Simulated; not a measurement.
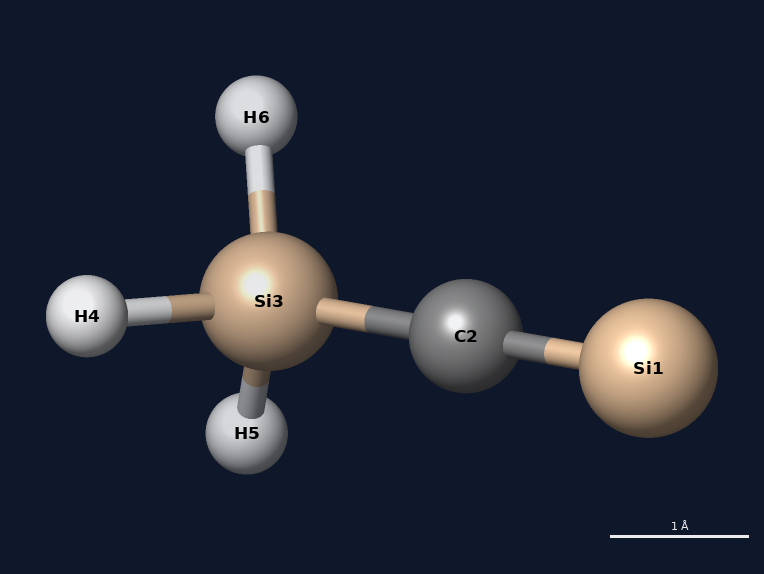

Atoms carry their numbers in the input. The species has charge −1 and is a spin singlet. The geometry was computed by an optimisation with PBE0-D4/def2-TZVPD. No frequency run is at hand to confirm it as a minimum.

Question: What is the geometry at Si3?

Answer: Si3 has 4 neighbours (C2 at 1.78, H4 at 1.51, H5 at 1.51, H6 at 1.51 Å); the arrangement is tetrahedral.

Question: Describe the coordination of atom 2.

Answer: C2 has 2 neighbours (Si1 at 1.65, Si3 at 1.78 Å); the arrangement is linear.

Time and hardware: the PBE0-D4/def2-TZVPD run behind this (6 atoms in its input) took 14 s (wall time) on 2 threads of Arm Neoverse V1. The host was shared with other jobs. The program was a development build.
